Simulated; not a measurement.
**Metal on semiconductor: SiC/MoS2/TaC**

Is SiC/MoS2/TaC a contact for electrons or for holes? The semiconductor is SiC zinc blende(111), undoped, with its far face capped by hydrogen, and the metal is TaC rock salt(111), with MoS2 3R layers between them (two layers in the relaxed core). After relaxation the nearest pair at the metal is C–S at 2.93 Å, at a slant, too long for a bond. The common net has a side of 3.097 Å, which strains the semiconductor by +0.0 %, the layer between by -2.3 % and the metal by -2.2 %, against typed lattice constants near PBE's. The first steps treat the bulk crystals alone.

Method: PBE+D3(BJ) DFT, plane waves, PAW files, in the first sound run; inputs show where later runs differ.

## Step 1: Set-up

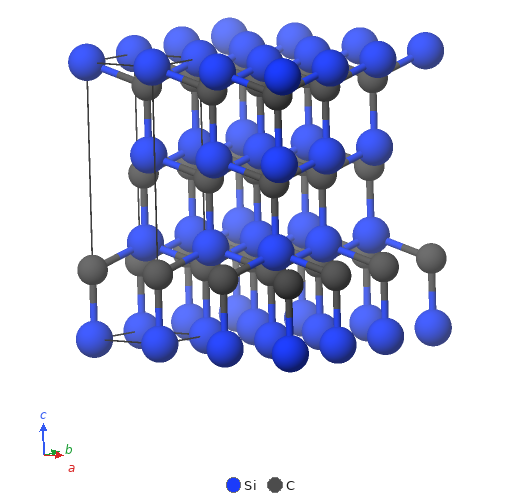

The cell as given, slightly off an axis (silicon blue, carbon dark grey). 3×3×1 cells are drawn. Bonds to atoms that aren't drawn are left out. Some periodic images of atoms are drawn too.

## Step 2: The strained electrode, electrode SiC zinc blende(111)

The electrode is held to the junction's net and relaxed along the normal; its spacing is used for the ideal lead layers.

Input file input.yaml:

```yaml
crystal:
  lattice:
    - [3.097, 0.0, 0.0]
    - [-1.5485, 2.6820806755, 0.0]
    - [0.0, 0.0, 7.5866014998]
  atoms:
    - { symbol: Si, position: [0.0, 0.0, 0.0] }
    - { symbol: C, position: [0.0, 0.0, 0.25] }
    - { symbol: Si, position: [0.3333333333, 0.6666666667, 0.3333333333] }
    - { symbol: C, position: [0.3333333333, 0.6666666667, 0.5833333333] }
    - { symbol: Si, position: [0.6666666667, 0.3333333333, 0.6666666667] }
    - { symbol: C, position: [0.6666666667, 0.3333333333, 0.9166666667] }
kpoints:
  mp_grid: { grid: [12, 12, 4] }
scf:
  occupations: { method: fermi_dirac, width: 0.1 }
  max_iter: 150
hamiltonian:
  xc: pbe
  dispersion: d3bj
relax:
  f_tol: 0.01
  max_steps: 40
  cell: { fix: [a, b, angles] }
```

Launch:

```bash
dft run input.yaml --threads 4 --pin off --max-ram 16384MiB --backend cpu --events-out ev --progress --plain --runs-dir out
```

Numbers of over 12 decimals in the logs are rounded to 6 here.

The log of the run:

```text
Engine: dft, aarch64-unknown-linux-gnu
Pseudopotentials: kind: paw
Pseudopotential: Si, paw, valence charge 4, recommended cutoff 420 eV (normal), Si.paw
Pseudopotential: C, paw, valence charge 4, recommended cutoff 420 eV (normal), C.paw
Functional definition: PBE
  parameter kappa = 0.804
  parameter beta = 0.066725
  exchange = pbe_x(kappa = kappa, mu = beta*pi^2/3)
  correlation = pbe_c(beta = beta)
Crystal: 6 atoms, lattice volume = 63.017 Å³
Basis set: ecut = 420 eV, 1225 PW (Γ), exchange–correlation on 48×48×108 points (8 copies of the dense FFT grid, shifted against one another)
Bands: 18, of which v1, the nominal top of the filled ones, is band 12 counted from 1 (11 counted from 0)
Symmetry: 18 space group operations
Space group: R3m (ITA 160), of the structure as read, at distance tolerance 4.0e-5 Å
k-points: 69 of 576 (time reversal used)
Non-local potential: Si, projectors of the file, l = 0: 2, l = 1: 2, l = 2: 2
Non-local potential: C, projectors of the file, l = 0: 2, l = 1: 2, l = 2: 1
PAW form: soft (Blöchl's): semilocal exchange-correlation on the pseudo side does not see the compensation charge
PAW one-centre angular grid: Si, 110 points (default); XC on 64 Gauss nodes
PAW one-centre angular grid: C, 110 points (default); XC on 64 Gauss nodes
Initial density: superposition of atomic densities (neutral atoms: chi_scale 0, normalization atom), corrected by the library's trained network
Initial wavefunctions: pseudopotential atomic-orbital guess
Functional: x = pbe(κ = 0.804, μ = 0.219515), c = pbe(β = 0.066725)
SCF iter   1: F=—  HF=-2663.260620 eV  |F-HF|=—  |Δ(HF+E_count)|=         —  Δρ=2.38e-3  dr2=3.80e-3  ethr=1.77e-3  ⟨swp⟩=5.7  Hψ=7146  notcnv=0
preconditioner: auto → none  [insulator: Δε(μ)=1.348 eV  Ē_g=11.854 eV  σ=0.100 eV  W_gap=1.00  n_scr=4 (ndim 8)  ℏωp=22.9 eV  f_vac=0.000  D(μ)=0.00/eV (n_scr^D=0)  ε∞_Penn≈4.7]
SCF iter   2: F=—  HF=-2663.260552 eV  |F-HF|=—  |Δ(HF+E_count)|=   6.86e-5  Δρ=5.54e-4  dr2=5.85e-5  ethr=1.58e-5  ⟨swp⟩=2.3  Hψ=2590  notcnv=0
SCF iter   3: F=—  HF=-2663.260716 eV  |F-HF|=—  |Δ(HF+E_count)|=   1.65e-4  Δρ=2.58e-4  dr2=1.20e-5  ethr=2.44e-7  ⟨swp⟩=2.8  Hψ=1980  notcnv=0
iter 4 did not close the SCF: its close was put off for the readings that it lacked (scf_convergence_deferred on its scf_iter line)
SCF iter   4: F=-2663.260763 eV  HF=-2663.260762 eV  |F-HF|=1.88e-7  |Δ(HF+E_count)|=   4.61e-5  Δρ=1.36e-5  dr2=5.17e-8  ethr=5.01e-8  ⟨swp⟩=2.0  Hψ=1946  notcnv=0
iter 5 did not close the SCF: its close was put off for the readings that it lacked (scf_convergence_deferred on its scf_iter line)
SCF iter   5: F=-2663.260763 eV  HF=-2663.260763 eV  |F-HF|=7.41e-10  |Δ(HF+E_count)|=   2.12e-7  Δρ=1.49e-6  dr2=9.24e-10  ethr=2.16e-10  ⟨swp⟩=2.0  Hψ=1968  notcnv=0
SCF iter   6: F=-2663.260763 eV  HF=-2663.260763 eV  |F-HF|=3.05e-11  |Δ(HF+E_count)|=  8.72e-10  Δρ=2.40e-7  dr2=2.16e-11  ethr=3.85e-12  ⟨swp⟩=1.4  Hψ=3467  notcnv=0
SCF 1 converged in 6 iterations: F = -2663.260763 eV  dr2 = 2.16e-11
  greatest PAW one-centre occupation: 0.643 electrons in one spin orbital (limit 2), on the C atom at site 5 (counted from 0), in its partial waves of l = 0
relax step   1: F+E_penalty+E_count = -2663.26076253 eV  Δ(F+E_penalty+E_count) = +0.000e0 eV  max|allowed force component| = 5.992e-4 eV/Å  Δτ_max = 0.0000 Å  P = -4.555 GPa  Ω = 63.017 Å³  fix = [a, b, alpha, beta, gamma]  reactions: a -4.542, b -4.542 GPa  (6 SCF iters, dr2 threshold 1.00e-7 eV, accepted)
Crystal: 6 atoms, lattice volume = 62.565 Å³
Basis set: ecut = 420 eV, 1213 PW (Γ), exchange–correlation on 48×48×108 points (8 copies of the dense FFT grid, shifted against one another)
Initial density: handed on by an earlier stage of this run
Initial wavefunctions: those handed on with the density
iter 1 solved again at ethr=1.15e-5 eV; its pass at ethr=3.10e-3 eV (dr2=2.77e-3 eV) is discarded
SCF iter   1: F=—  HF=-2663.269685 eV  |F-HF|=—  |Δ(HF+E_count)|=         —  Δρ=2.01e-3  dr2=2.86e-3  ethr=1.15e-5  ⟨swp⟩=2.8  Hψ=7187  notcnv=0
preconditioner: auto → none  [insulator: Δε(μ)=1.332 eV  Ē_g=11.925 eV  σ=0.100 eV  W_gap=1.00  n_scr=4 (ndim 8)  ℏωp=23.0 eV  f_vac=0.000  D(μ)=0.00/eV (n_scr^D=0)  ε∞_Penn≈4.7]
SCF iter   2: F=—  HF=-2663.268826 eV  |F-HF|=—  |Δ(HF+E_count)|=   8.59e-4  Δρ=4.85e-4  dr2=1.13e-4  ethr=1.15e-5  ⟨swp⟩=2.1  Hψ=1886  notcnv=0
SCF iter   3: F=—  HF=-2663.268824 eV  |F-HF|=—  |Δ(HF+E_count)|=   2.03e-6  Δρ=1.54e-4  dr2=7.55e-6  ethr=4.73e-7  ⟨swp⟩=2.2  Hψ=2070  notcnv=0
iter 4 did not close the SCF: its close was put off for the readings that it lacked (scf_convergence_deferred on its scf_iter line)
SCF iter   4: F=-2663.268825 eV  HF=-2663.268825 eV  |F-HF|=1.08e-7  |Δ(HF+E_count)|=   1.43e-6  Δρ=2.11e-5  dr2=1.06e-7  ethr=3.15e-8  ⟨swp⟩=2.0  Hψ=2070  notcnv=0
iter 5 did not close the SCF: its close was put off for the readings that it lacked (scf_convergence_deferred on its scf_iter line)
SCF iter   5: F=-2663.268825 eV  HF=-2663.268825 eV  |F-HF|=1.18e-9  |Δ(HF+E_count)|=   1.19e-7  Δρ=1.90e-6  dr2=1.07e-9  ethr=4.43e-10  ⟨swp⟩=2.5  Hψ=2020  notcnv=0
SCF iter   6: F=-2663.268825 eV  HF=-2663.268825 eV  |F-HF|=1.36e-11  |Δ(HF+E_count)|=   1.42e-9  Δρ=1.93e-7  dr2=9.33e-12  ethr=4.48e-12  ⟨swp⟩=1.0  Hψ=3516  notcnv=0
SCF 2 converged in 6 iterations: F = -2663.268825 eV  dr2 = 9.33e-12
  greatest PAW one-centre occupation: 0.644 electrons in one spin orbital (limit 2), on the C atom at site 5 (counted from 0), in its partial waves of l = 0
relax step   2: F+E_penalty+E_count = -2663.26882530 eV  Δ(F+E_penalty+E_count) = -8.063e-3 eV  max|allowed force component| = 5.768e-2 eV/Å  Δτ_max = 0.0033 Å  P = -3.047 GPa  Ω = 62.565 Å³  energy of the carried Pulay correction = +8.085e-4 eV  fix = [a, b, alpha, beta, gamma]  reactions: a -4.094, b -4.094 GPa  (6 SCF iters, dr2 threshold 6.00e-7 eV, accepted)
Crystal: 6 atoms, lattice volume = 62.492 Å³
iter 1 solved again at ethr=3.71e-7 eV; its pass at ethr=3.10e-3 eV (dr2=8.91e-5 eV) is discarded
SCF iter   1: F=—  HF=-2663.269323 eV  |F-HF|=—  |Δ(HF+E_count)|=         —  Δρ=3.84e-4  dr2=9.75e-5  ethr=3.71e-7  ⟨swp⟩=2.8  Hψ=6924  notcnv=0
preconditioner: auto → none  [insulator: Δε(μ)=1.306 eV  Ē_g=11.926 eV  σ=0.100 eV  W_gap=1.00  n_scr=4 (ndim 8)  ℏωp=23.0 eV  f_vac=0.000  D(μ)=0.00/eV (n_scr^D=0)  ε∞_Penn≈4.7]
SCF iter   2: F=—  HF=-2663.269301 eV  |F-HF|=—  |Δ(HF+E_count)|=   2.19e-5  Δρ=9.94e-5  dr2=4.61e-6  ethr=3.71e-7  ⟨swp⟩=2.1  Hψ=1891  notcnv=0
iter 3 did not close the SCF: its close was put off for the readings that it lacked (scf_convergence_deferred on its scf_iter line)
SCF iter   3: F=-2663.269300 eV  HF=-2663.269300 eV  |F-HF|=9.93e-9  |Δ(HF+E_count)|=   1.41e-6  Δρ=2.48e-5  dr2=1.96e-7  ethr=1.92e-8  ⟨swp⟩=2.7  Hψ=2085  notcnv=0
iter 4 did not close the SCF: its close was put off for the readings that it lacked (scf_convergence_deferred on its scf_iter line)
SCF iter   4: F=-2663.269300 eV  HF=-2663.269300 eV  |F-HF|=3.39e-9  |Δ(HF+E_count)|=   3.68e-9  Δρ=4.71e-6  dr2=5.79e-9  ethr=8.15e-10  ⟨swp⟩=2.1  Hψ=2074  notcnv=0
iter 5 did not close the SCF: its close was put off for the readings that it lacked (scf_convergence_deferred on its scf_iter line)
SCF iter   5: F=-2663.269300 eV  HF=-2663.269300 eV  |F-HF|=1.15e-10  |Δ(HF+E_count)|=   3.78e-9  Δρ=5.50e-7  dr2=9.89e-11  ethr=2.41e-11  ⟨swp⟩=2.9  Hψ=2202  notcnv=0
SCF iter   6: F=-2663.269300 eV  HF=-2663.269300 eV  |F-HF|=4.55e-12  |Δ(HF+E_count)|=  1.29e-10  Δρ=8.87e-8  dr2=2.14e-12  ethr=1.00e-12  ⟨swp⟩=1.0  Hψ=3586  notcnv=0
SCF 3 converged in 6 iterations: F = -2663.269300 eV  dr2 = 2.14e-12
relax step   3: F+E_penalty+E_count = -2663.26929957 eV  Δ(F+E_penalty+E_count) = -4.743e-4 eV  max|allowed force component| = 3.655e-2 eV/Å  Δτ_max = 0.0003 Å  P = -2.797 GPa  Ω = 62.492 Å³  energy of the carried Pulay correction = +9.389e-4 eV  fix = [a, b, alpha, beta, gamma]  reactions: a -4.074, b -4.074 GPa  (6 SCF iters, dr2 threshold 6.00e-7 eV, accepted)
[...]
relax step   4: F+E_penalty+E_count = -2663.26942675 eV  Δ(F+E_penalty+E_count) = -1.272e-4 eV  max|allowed force component| = 3.366e-5 eV/Å  Δτ_max = 0.0009 Å  P = -2.755 GPa  Ω = 62.481 Å³  energy of the carried Pulay correction = +9.581e-4 eV  fix = [a, b, alpha, beta, gamma]  reactions: a -4.132, b -4.132 GPa  (6 SCF iters, dr2 threshold 1.46e-7 eV, accepted)
Initial wavefunctions: pseudopotential atomic-orbital guess (no wavefunctions were taken with the density)
iter 1 solved again at ethr=7.85e-8 eV; its pass at ethr=3.10e-3 eV (dr2=1.88e-5 eV) is discarded
SCF iter   1: F=—  HF=-2663.268558 eV  |F-HF|=—  |Δ(HF+E_count)|=         —  Δρ=4.28e-5  dr2=1.56e-7  ethr=7.85e-8  ⟨swp⟩=3.0  Hψ=10468  notcnv=0
preconditioner: auto → none  [insulator: Δε(μ)=1.310 eV  Ē_g=11.926 eV  σ=0.100 eV  W_gap=1.00  n_scr=4 (ndim 8)  ℏωp=23.0 eV  f_vac=0.000  D(μ)=0.00/eV (n_scr^D=0)  ε∞_Penn≈4.7]
SCF iter   2: F=—  HF=-2663.268567 eV  |F-HF|=—  |Δ(HF+E_count)|=   8.47e-6  Δρ=2.16e-5  dr2=3.44e-8  ethr=6.49e-10  ⟨swp⟩=2.0  Hψ=2064  notcnv=0
SCF iter   3: F=—  HF=-2663.268567 eV  |F-HF|=—  |Δ(HF+E_count)|=   1.42e-7  Δρ=3.02e-6  dr2=1.10e-9  ethr=1.43e-10  ⟨swp⟩=2.0  Hψ=2041  notcnv=0
SCF iter   4: F=—  HF=-2663.268567 eV  |F-HF|=—  |Δ(HF+E_count)|=   2.63e-9  Δρ=5.21e-7  dr2=6.32e-11  ethr=4.58e-12  ⟨swp⟩=2.2  Hψ=2003  notcnv=0
iter 5 did not close the SCF: its close was put off for the readings that it lacked (scf_convergence_deferred on its scf_iter line)
SCF iter   5: F=-2663.268567 eV  HF=-2663.268567 eV  |F-HF|=1.36e-12  |Δ(HF+E_count)|=  3.64e-11  Δρ=9.57e-8  dr2=2.11e-12  ethr=1.00e-12  ⟨swp⟩=1.0  Hψ=1242  notcnv=0
SCF iter   6: F=-2663.268567 eV  HF=-2663.268567 eV  |F-HF|=4.55e-13  |Δ(HF+E_count)|=  1.36e-12  Δρ=1.39e-8  dr2=3.87e-14  ethr=1.00e-12  ⟨swp⟩=2.3  Hψ=3641  notcnv=0
SCF 5 converged in 6 iterations: F = -2663.268567 eV  dr2 = 3.87e-14
relax step   5: F+E_penalty+E_count = -2663.26856672 eV  Δ(F+E_penalty+E_count) = +8.600e-4 eV  max|allowed force component| = 2.371e-5 eV/Å  Δτ_max = 0.0000 Å  P = -2.779 GPa  Ω = 62.481 Å³  fix = [a, b, alpha, beta, gamma]  reactions: a -4.147, b -4.147 GPa  stress off target by 4.38e-2 GPa on what of the cell is left free  SCF on the basis re-selected at this cell (its energy is not comparable with the rows above)  (6 SCF iters)
basis re-selected at this cell: Δ(F+E_penalty+E_count) = +8.600e-4 eV, ΔP = -0.024 GPa vs the last step (what re-selecting the basis moved, of the pressure what is left beyond the Pulay correction that the steps carried, after the strain that the cell walked since its last selection, with what the two solves' SCF thresholds leave and, on support functions, any second-order correction that the steps lacked; it is no m [...]
SCF converged after 6 iterations
Free energy (F): -2663.268567 eV
Harris-Foulkes:  -2663.268567 eV  (|F-HF|=4.55e-13)
Internal energy: -2663.268509 eV  (E = F + TS)
E sigma→0 (E₀):  -2663.268538 eV
Entropy (-TS):   -0.000058 eV (-0.010 meV/atom)
Fermi energy:    10.176135 eV
--- Per-component energies (eV) ---
  E_band       = 84.528992
  E_kinetic    = 406.109927
  E_local      = -314.411680  (includes V_loc(G=0)·N_el)
  E_nonlocal   = 155.304386
  E_hartree    = 96.363201
  E_xc         = -316.159897
  E_vxc        = -327.654188  (∫ρ·V_xc dr)
  E_paw        = -1836.181370  (= ΣΔE_a)
  E_vpaw       = -27.545893  (= ΣTr[D̂ρ^β])
  E_aug_tail   = 0.000035  (compensation charges beyond the density's cutoff)
  E_ewald      = -852.497800
  E_disp       = -1.795312  (pairwise vdW)
  E_smearing   = -0.000058  (= −TS)
  E_closure    = 0.000000  (closes the sum)
  Σ components = -2663.268567   (vs F -2663.268567, Δ=0.00e0)
--- Forces (eV/Å), atoms counted from 1 ---
  atom   1  Si     0.00000000    -0.00000000     0.00002384
  atom   2  C     -0.00000000     0.00000000    -0.00002357
  atom   3  Si     0.00000000    -0.00000000     0.00002384
  atom   4  C     -0.00000000     0.00000000    -0.00002357
  atom   5  Si     0.00000000    -0.00000000     0.00002384
  atom   6  C     -0.00000000     0.00000000    -0.00002357
  max |Σ_I F_I| component: 8.04e-7 eV/Å
--- Stress (GPa, compression-positive) ---
       -4.146619      -0.000000      -0.000000
       -0.000000      -4.146619       0.000000
       -0.000000       0.000000      -0.043772
  P = ⅓ Tr σ = -2.7790 GPa (-27.790 kbar)
--- Relaxed structure (4 steps of the walk, 4 accepted, 1 SCFs on fresh bases) ---
  F+E_penalty+E_count = -2663.26856672 eV   max|allowed force component| = 2.371e-5 eV/Å   (the final SCF, on the basis selected at the relaxed cell)
  cell:  # Å, volume = 62.4813 Å³
    - [3.097000, 0, 0]
    - [-1.548500, 2.682081, 0]
    - [0, 0, 7.522069]
  atoms:
    - { symbol: Si, position: [-1.0254456951337849e-19, 0, -0.000279885] }
    - { symbol: C, position: [1.0254456951337851e-19, 0, 0.250280] }
    - { symbol: Si, position: [0.333333, 0.666667, 0.333053] }
    - { symbol: C, position: [0.333333, 0.666667, 0.583613] }
    - { symbol: Si, position: [0.666667, 0.333333, 0.666387] }
    - { symbol: C, position: [0.666667, 0.333333, 0.916947] }
```

It took 8 s on 4 threads of Arm Neoverse V2, shared host; peak memory 0.42 GiB.

Step by step:

```
step  energy less that of the first step (eV)  largest force component (eV/Å)  pressure (GPa)  volume (Å³)
   1                                   0.0000                          0.0006           -4.55        63.02
   2                                  -0.0081                          0.0577           -3.05        62.56
   3                                  -0.0085                          0.0365           -2.80        62.49
   4                                  -0.0087                          0.0000           -2.76        62.48
  5*                                  -0.0078                          0.0000           -2.78        62.48
```

Relaxation steps marked * repeat the geometry before them on a plane-wave basis chosen anew for their cell, so energy and pressure can jump there.

Forces are held to the 18 operations that the run works with; a distortion that breaks them can't arise in this run.

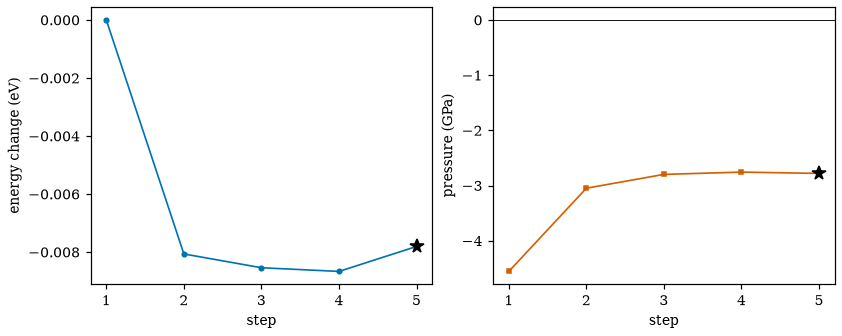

Energy and pressure along the relaxation. Stars mark steps on a basis chosen anew.

```
     cell as run  before  after  change
           a (Å)   3.097  3.097  -0.0 %
           b (Å)   3.097  3.097  -0.0 %
           c (Å)   7.587  7.522  -0.9 %
volume (Å³/atom)   10.50  10.41  -0.9 %
```

The relaxed structure:

```cif
data_structure
_symmetry_space_group_name_H-M 'P 1'
_symmetry_Int_Tables_number 1
_cell_length_a 3.0970
_cell_length_b 3.0970
_cell_length_c 7.5221
_cell_angle_alpha 90.000
_cell_angle_beta 90.000
_cell_angle_gamma 120.000
_cell_volume 62.48
loop_
_atom_site_label
_atom_site_type_symbol
_atom_site_fract_x
_atom_site_fract_y
_atom_site_fract_z
_atom_site_occupancy
Si1 Si 0.00000 0.00000 0.99972 1
C2 C 0.00000 0.00000 0.25028 1
Si3 Si 0.33333 0.66667 0.33305 1
C4 C 0.33333 0.66667 0.58361 1
Si5 Si 0.66667 0.33333 0.66639 1
C6 C 0.66667 0.33333 0.91695 1
```

This step gave:

| Item | Value |
| --- | --- |
| free energy | -2663.2686 eV |
| Fermi energy | 10.18 eV |
| pressure | -2.779 GPa |

The relaxation ends with a largest force component of 2.4e-5 eV/Å.

(Part 1 of 6 ends here.)

[Logs are printed without paths, hosts, clocks, repeated set-up lines and the standing remarks that a program may print on its own settings, such as how far it seeks lower states.]

[Hosts, paths, dates, database ids (printed as entryN), source tags and the programs' standing remarks are cut or masked in the printed files.]
